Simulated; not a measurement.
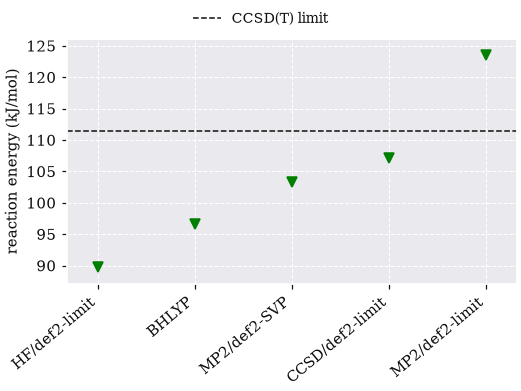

Electronic reaction energy of InH₃Se ([SeH][InH2]) + H₂ ([H][H]) → H₂Se ([SeH2]) + InH₃ ([InH3]) (SMILES in brackets) at several levels (functionals in def2-TZVPP unless a basis is named), isolated molecules at PBE0-D4 triple-zeta geometries, minima by their frequencies, no zero-point or thermal terms. The line is frozen-core CCSD(T) at the basis limit (MP2 extrapolated from triple and quadruple zeta, plus CCSD(T) less MP2 in a smaller set). The distance of MP2/def2-SVP to the limit includes basis error. Core potentials past Kr. The limit lies 9.5 kJ/mol from CCSD(T)/def2-TZVPP, so the line itself is uncertain by a part of that.

Q: What do zero-point energy and temperature add?

A: Zero-point change 0.8 kJ/mol; at 298.15 K and 1 bar the CCSD(T) limit plus thermal terms gives an enthalpy of reaction of 110.0 and a free energy of 105.7 kJ/mol (harmonic PBE0-D4 modes, ideal gas).

Q: Give the values.

A:
| level | kJ/mol | less CCSD(T) limit |
| --- | --- | --- |
| HF/def2-limit | 89.7 | −21.7 |
| BHLYP | 96.7 | −14.8 |
| MP2/def2-SVP | 103.3 | −8.1 |
| CCSD/def2-limit | 107.1 | −4.4 |
| MP2/def2-limit | 123.4 | 12.0 |
| CCSD(T) limit | 111.4 | 0.0 |

Caveats: no scalar relativity up to krypton; outer-core shells are correlated without core-valence functions, which makes the correlated values less sure; spin-orbit coupling is left out, and with In it can shift these values.
